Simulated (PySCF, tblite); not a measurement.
# C₅H₅Cl₂O radical: geometry, infrared bands and EPR parameters

Aim: predict the infrared bands and EPR parameters of C₅H₅Cl₂O radical (`C=C=CC(Cl)(Cl)[CH]O`).

Computed with tblite 0.8.0 and PySCF 2.14.0, with density-fitted response routines of our own, on a single molecule in the gas phase. Atoms are numbered from 0 throughout.

## Step 1: Starting geometry

13 atoms, charge 0, multiplicity 2; geometry from: force field or distance geometry start.

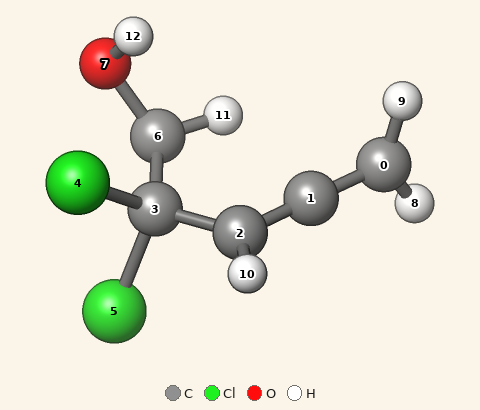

The starting geometry (carbon grey, chlorine green, oxygen red, hydrogen white), atoms numbered; sticks join atoms by distance.

## Step 2: Relaxing the molecule with GFN2-xTB

What the job is given:

```
{"job": {"kind": "relax", "xc": "GFN2-xTB", "basis": "xTB"}, "charge": 0, "multiplicity": 2}
C      2.324600     0.298600    -0.218600
C      1.265600    -0.261900     0.323900
C      0.231600    -0.824900     0.865900
C     -1.045400    -0.651800     0.123600
Cl    -2.288800    -0.257300     1.351100
Cl    -1.482300    -2.298500    -0.468600
C     -1.065200     0.345500    -0.957900
O     -1.963600     1.384300    -0.727300
H      2.869200    -0.302500    -0.900500
H      2.502400     1.304600     0.078900
H      0.361200    -1.349600     1.778700
H     -0.101400     0.714900    -1.313300
H     -1.612400     1.899100     0.046400
```

On the command line:

```
$ OMP_NUM_THREADS=1 python probes_run.py task.json out
```

This one command runs all jobs of the session in turn.

Standard output:

```text
step      E/eV     max force
  0    -714.07091    2.466
  1    -714.20188    2.901
  2    -714.26766    2.383
  3    -714.36062    0.912
  4    -714.47551    0.785
  5    -714.55365    0.846
  6    -714.61053    0.733
  7    -714.68433    0.601
  8    -714.75045    0.610
  9    -714.81076    0.627
 10    -714.86514    0.664
 11    -714.91677    0.620
 12    -714.92872    1.258
 13    -714.99661    0.708
 14    -715.02185    0.506
 15    -715.05221    0.431
 16    -715.06369    0.405
 17    -715.08380    0.421
 18    -715.09624    0.400
 19    -715.10850    0.286
 20    -715.11812    0.501
 21    -715.12721    0.248
 22    -715.13649    0.253
 23    -715.14528    0.229
 24    -715.15217    0.269
 25    -715.16377    0.347
 26    -715.17416    0.332
 27    -715.18308    0.241
 28    -715.19162    0.319
 29    -715.20262    0.370
 30    -715.21937    0.376
 31    -715.24142    0.350
 32    -715.26113    0.320
 33    -715.27243    0.305
 34    -715.28792    0.281
 35    -715.30026    0.507
 36    -715.31064    0.450
 37    -715.32469    0.346
 38    -715.33284    0.185
 39    -715.33658    0.144
 40    -715.33973    0.136
 41    -715.34233    0.136
 42    -715.34449    0.110
 43    -715.34599    0.117
 44    -715.34719    0.112
 45    -715.34927    0.117
 46    -715.35148    0.121
 47    -715.35375    0.114
 48    -715.35580    0.138
 49    -715.35803    0.138
 50    -715.36087    0.163
 51    -715.36448    0.197
 52    -715.36848    0.166
 53    -715.37265    0.201
 54    -715.37864    0.298
 55    -715.38754    0.369
 56    -715.39844    1.148
 57    -715.42893    0.936
 58    -715.48364    0.827
 59    -715.52415    1.545
 60    -715.58419    0.944
 61    -715.62958    0.839
 62    -715.68025    1.169
 63    -715.73166    0.535
 64    -715.75124    0.305
 65    -715.75942    0.231
 66    -715.76354    0.219
 67    -715.76812    0.194
 68    -715.78179    0.355
 69    -715.79742    0.379
 70    -715.81547    0.388
 71    -715.83028    0.323
 72    -715.84403    0.420
 73    -715.85745    0.519
 74    -715.86998    0.447
 75    -715.87637    0.311
 76    -715.87985    0.202
 77    -715.88181    0.124
 78    -715.88300    0.128
 79    -715.88419    0.165
 80    -715.88597    0.092
 81    -715.88717    0.053
 82    -715.88763    0.054
 83    -715.88799    0.063
 84    -715.88847    0.069
 85    -715.88912    0.078
 86    -715.88989    0.070
 87    -715.89097    0.079
 88    -715.89243    0.099
 89    -715.89411    0.090
 90    -715.89572    0.094
 91    -715.89706    0.082
 92    -715.89813    0.095
 93    -715.89906    0.083
 94    -715.89994    0.066
 95    -715.90076    0.068
 96    -715.90148    0.085
 97    -715.90214    0.076
 98    -715.90277    0.064
 99    -715.90336    0.078
100    -715.90393    0.060
101    -715.90451    0.071
102    -715.90518    0.095
103    -715.90597    0.101
104    -715.90683    0.141
105    -715.90770    0.093
106    -715.90841    0.062
107    -715.90890    0.067
108    -715.90940    0.092
109    -715.90992    0.090
110    -715.91057    0.089
111    -715.91129    0.061
112    -715.91190    0.062
113    -715.91237    0.061
114    -715.91267    0.045
115    -715.91290    0.046
116    -715.91302    0.022
117    -715.91309    0.020
118    -715.91315    0.021
119    -715.91322    0.025
120    -715.91329    0.024
121    -715.91337    0.029
122    -715.91345    0.024
123    -715.91357    0.033
124    -715.91373    0.049
125    -715.91390    0.040
126    -715.91402    0.029
127    -715.91409    0.030
128    -715.91415    0.025
129    -715.91421    0.024
130    -715.91428    0.020
131    -715.91436    0.023
132    -715.91445    0.028
133    -715.91452    0.023
134    -715.91459    0.024
135    -715.91464    0.019
136    -715.91467    0.010
137    -715.91468    0.006
```

Relaxation path: (not every step is listed)

```tsv
step	energy from step 0 (eV)	largest force (eV/Å)
0	0.0000	2.4659
1	-0.1310	2.9012
2	-0.1967	2.3826
3	-0.2897	0.9121
4	-0.4046	0.7851
5	-0.4827	0.8460
6	-0.5396	0.7334
7	-0.6134	0.6014
8	-0.6795	0.6099
20	-1.0472	0.5005
32	-1.1902	0.3200
44	-1.2763	0.1123
56	-1.3275	1.1476
68	-1.7109	0.3555
80	-1.8151	0.0924
92	-1.8272	0.0955
104	-1.8359	0.1408
116	-1.8421	0.0222
128	-1.8432	0.0247
132	-1.8435	0.0275
133	-1.8436	0.0228
134	-1.8437	0.0237
135	-1.8437	0.0191
136	-1.8438	0.0099
137	-1.8438	0.0058
```

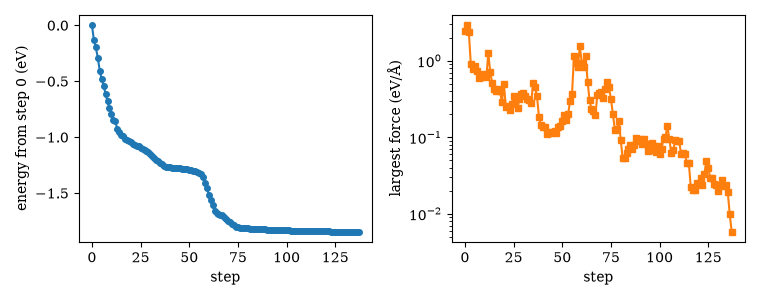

Energy and force, step by step.

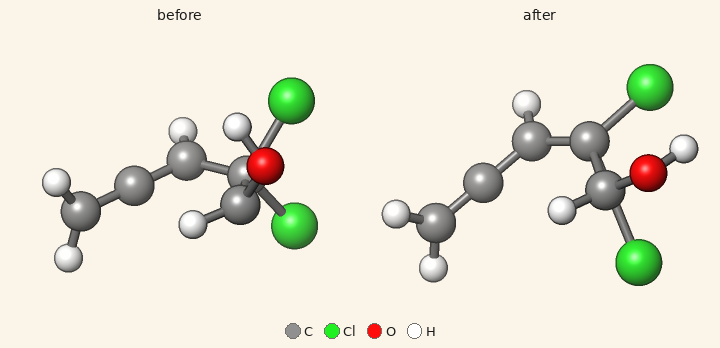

The geometry before (left) and after (right).

Close pairs (by a distance rule), those that changed most:

```tsv
bond	before (Å)	after (Å)	change (Å)
C3–Cl5	1.804	2.698	+0.894
Cl5–C6	2.721	1.902	-0.819
C2–C3	1.487	1.397	-0.091
C3–Cl4	1.791	1.719	-0.073
C6–O7	1.393	1.351	-0.042
C1–C2	1.296	1.333	+0.037
C0–C1	1.315	1.287	-0.029
O7–H12	0.993	0.971	-0.022
```

The next job starts from the end point, and lists it.

## Step 3: Harmonic vibrations with GFN2-xTB

What the job is given:

```
{"job": {"kind": "ir", "xc": "GFN2-xTB", "basis": "xTB"}, "charge": 0, "multiplicity": 2}
C      2.604171    -0.097090    -0.262738
C      1.520735    -0.208122     0.422462
C      0.410899    -0.348467     1.147698
C     -0.874855    -0.049775     0.691695
Cl    -2.226087    -0.362466     1.706635
Cl    -1.272833    -1.212957    -1.710070
C     -1.177133     0.382710    -0.680176
O     -2.310583     1.091778    -0.871388
H      2.991547    -0.910587    -0.860023
H      3.188388     0.812353    -0.280737
H      0.509255    -0.711158     2.163421
H     -0.338974     0.906838    -1.141757
H     -3.028918     0.707427    -0.342751
```

Standard output:

```text
mode    cm-1     km/mol
  1      34.6      0.52
  2      95.3      1.26
  3     105.6      0.91
  4     144.7      0.32
  5     209.9      4.53
  6     266.6      1.50
  7     272.2      2.74
  8     319.2     16.38
  9     367.6     16.41
 10     437.3      4.15
 11     447.4     87.09
 12     488.3     27.79
 13     556.8     64.92
 14     581.4     22.54
 15     714.6     21.91
 16     842.8     20.12
 17     859.5     44.25
 18     927.8      1.55
 19    1006.7     45.64
 20    1089.2     10.89
 21    1134.7     28.08
 22    1152.5    172.91
 23    1200.6      3.59
 24    1261.9     12.32
 25    1319.7    119.21
 26    1353.8     86.73
 27    1410.8      1.38
 28    1993.3    211.01
 29    2976.4      3.27
 30    3028.6      3.55
 31    3036.3      5.98
 32    3040.5      4.45
 33    3410.5     25.71
```

Which atoms move in the most intense modes:

```tsv
cm⁻¹	km/mol	atoms
447	87.1	H12 65 %, O7 10 %
557	64.9	C6 27 %, C3 22 %, O7 15 %
860	44.2	H8 38 %, H9 37 %, C0 20 %
1007	45.6	C3 45 %, C6 21 %
1152	172.9	H11 46 %, O7 20 %, H12 12 %
1320	119.2	C2 17 %, H9 15 %, H8 15 %, H12 14 %
1354	86.7	C3 21 %, C6 19 %, H11 18 %, H12 11 %
1993	211.0	C1 68 %, C0 23 %
```

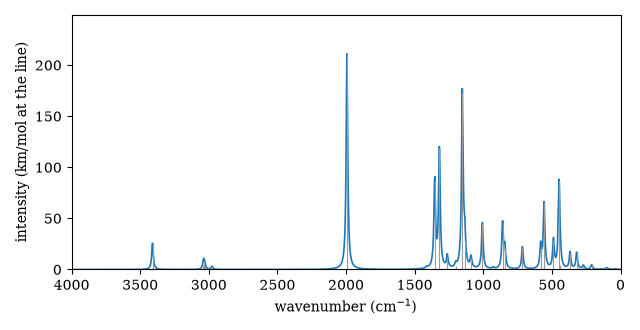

The infrared spectrum from these modes, unscaled. Lines are broadened to a width of 14 cm⁻¹ (Lorentzian).

The optimised geometry no longer has the bonds of the starting formula, so what follows describes that rearranged structure.

## Step 4: EPR parameters: B3LYP/pcH-1

Settings changed since step 3:

```diff
@@ -1,2 +1,2 @@
-{"job": {"kind": "ir", "xc": "GFN2-xTB", "basis": "xTB"}, "charge": 0, "multiplicity": 2}
+{"job": {"kind": "epr", "basis": "pcH-1"}, "charge": 0, "multiplicity": 2}
 C      2.604171    -0.097090    -0.262738
```

Level: UKS B3LYP, pcH-1 on C Cl H O, non-relativistic, mean-field spin-orbit, GIAO.

Standard output:

```text
UKS, coarse grid
  cycle   1  E = -1188.97399836  |g| = 5.46e-01
  cycle   2  E = -1188.80885858  |g| = 8.49e-01
  cycle   3  E = -1189.08019084  |g| = 1.13e-01
  cycle   4  E = -1189.08513913  |g| = 6.09e-02
  cycle   5  E = -1189.08690972  |g| = 1.84e-02
  cycle   6  E = -1189.08709080  |g| = 6.67e-03
  cycle   7  E = -1189.08713314  |g| = 3.43e-03
  cycle   8  E = -1189.08714618  |g| = 1.79e-03
  cycle   9  E = -1189.08714784  |g| = 9.40e-04
UKS, final grid
  cycle   1  E = -1189.08709740  |g| = 1.54e-03
  cycle   2  E = -1189.08709457  |g| = 2.86e-03
  cycle   3  E = -1189.08709879  |g| = 2.14e-04
  cycle   4  E = -1189.08709884  |g| = 1.23e-04
  cycle   5  E = -1189.08709889  |g| = 7.55e-05
  cycle   6  E = -1189.08709890  |g| = 1.30e-05
E = -1189.08709890 Eh   <S^2> = 0.7716 (exact 0.7500)
g shifts (ppm)      1          2          3
  rmc          -185       -185       -185
  gc             -5         31         38
  oz_so         597       2850       6439
  total         407       2696       6292
hyperfine (MHz)  atom isotope    a_iso     a_fc   dipolar eigenvalues
    0   13C     -32.81     -32.81     -8.27      2.33      5.94
    1   13C      41.03      41.16    -43.33    -32.35     75.68
    2   13C     -45.65     -45.69    -24.57      9.61     14.96
    3   13C      78.76      78.39    -58.59    -57.20    115.80
    4  35Cl       4.05       4.18    -21.28    -12.81     34.09
    5  35Cl      18.55      17.95    -16.91    -15.85     32.75
    6   13C     -12.66     -12.62     -2.12     -0.00      2.13
    7   17O      -1.40      -1.44     -3.56      1.54      2.01
    8    1H      92.92      92.92     -2.76     -1.83      4.58
    9    1H      92.51      92.51     -2.77     -1.87      4.64
   10    1H      14.55      14.54     -4.82     -0.87      5.69
   11    1H      12.32      12.32     -3.21     -2.88      6.08
   12    1H      -1.55      -1.54     -2.66     -1.97      4.63
```

Wall time 96 s (1 thread of Arm Neoverse V2, shared host); peak memory 1 GiB.

Principal g values 2.00273, 2.00502, 2.00861; g(iso) = 2.00545, against 2.00232 for a free electron.

Hyperfine couplings, nucleus by nucleus at this fixed geometry (no averaging over rotations):

```tsv
nuclei	isotope	a(iso) (MHz)	a(iso) (G, at g = 2.0023)	largest dipolar term (MHz)
H8	1H	92.9	33.2	4.6
H9	1H	92.5	33.0	4.6
C3	13C	78.8	28.1	115.8
C2	13C	-45.7	-16.3	-24.6
C1	13C	41.0	14.6	75.7
C0	13C	-32.8	-11.7	-8.3
Cl5	35Cl	18.5	6.6	32.8
H10	1H	14.6	5.2	5.7
C6	13C	-12.7	-4.5	2.1
H11	1H	12.3	4.4	6.1
Cl4	35Cl	4.1	1.4	34.1
H12	1H	-1.5	-0.6	4.6
O7	17O	-1.4	-0.5	-3.6
```

Mulliken spin populations:

C0 -0.09; C1 0.49; C2 -0.21; C3 0.62; Cl4 0.06; Cl5 0.08; C6 -0.04; O7 0.01; H8 0.04; H9 0.04; H10 0.01; H11 0.00; H12 0.00

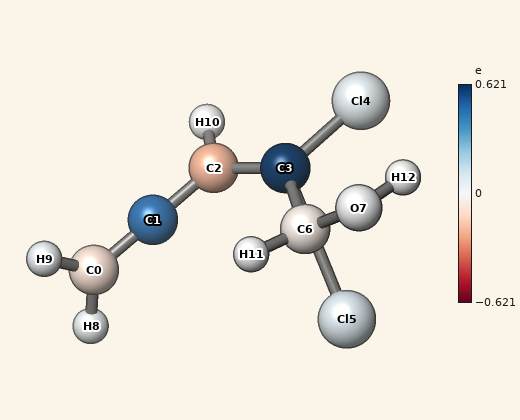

Mulliken spin populations, as colours on the atoms.

Orbitals, density, ELF and potential are computed afterwards from the orbital file.

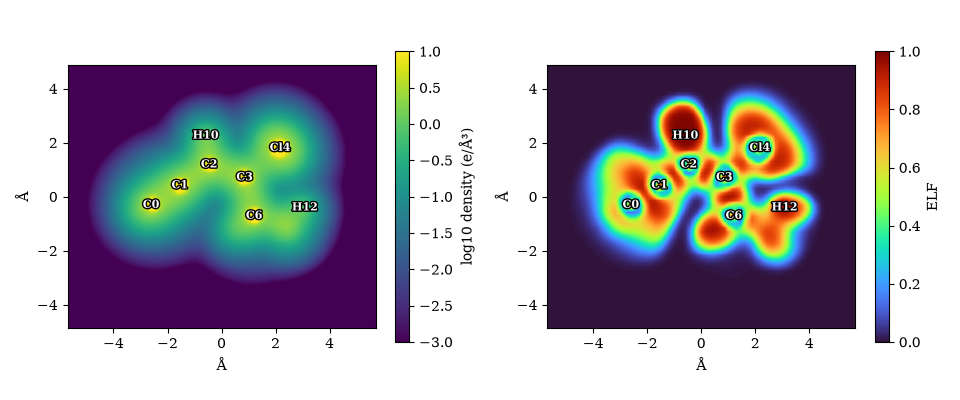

Density (left) and ELF (right) in a plane through or near 8 of the atoms.

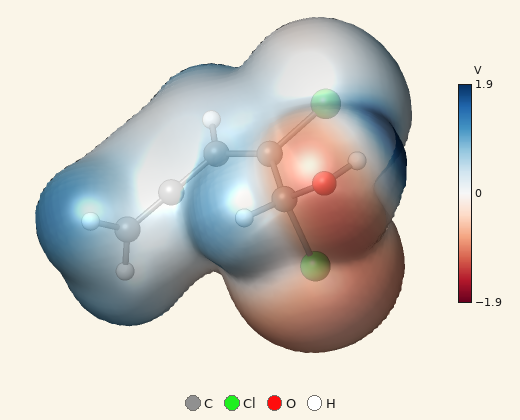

The potential that a unit positive charge feels on the 0.002 e/bohr³ surface, from -1.12 V near O7 to 1.90 V near H12.

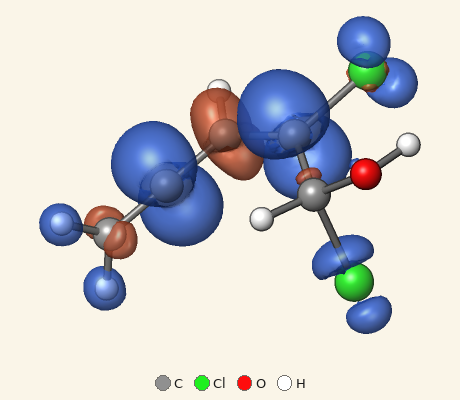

Spin density at ±0.03 e/Å³ (alpha excess blue, beta excess red).

## Step 5: What came out

| quantity | value |
| --- | --- |
| strongest single infrared mode (GFN2-xTB) | 1993 cm⁻¹, 211 km/mol |
| zero-point energy (GFN2-xTB) | 51.6 kcal/mol |
| g(iso) (B3LYP) | 2.00545 |
| ⟨S²⟩ | 0.772 (exact 0.75) |
| largest a(iso) | 1H on H8, 92.9 MHz |
| potential on the surface of density 0.002 e/bohr³, 1st and 99th percentile | -1.12 V and 1.90 V |

What this shows: Relaxing lowered the energy by 1.844 eV in 137 steps; the close pair that moved most is C3–Cl5, from 1.804 to 2.698 Å. The frame itself reshapes: C3···Cl5 goes from 1.80 to 2.70 Å, Cl5···C6 goes from 2.72 to 1.90 Å. No mode is imaginary among the 33: a minimum at this level. The strongest single mode, at 1993 cm⁻¹, moves mainly C1. GFN2-xTB is a fitted tight-binding method: band positions and strengths are rough. Its intensities can rank the bands wrongly. The structure rearranged or came apart on optimisation; the results belong to the end geometry, not to the formula as drawn. The largest spin populations lie on C3 (0.62 e), C1 (0.49 e). The isotropic g lies 3.1 ppt above the free-electron value. These values are for one conformer; the search (at its own cheap level) found 2 more, at 0.00, 2.20 kcal/mol (those within 0.05 may be mirror or relabelled copies), and measured spectra average over such forms.
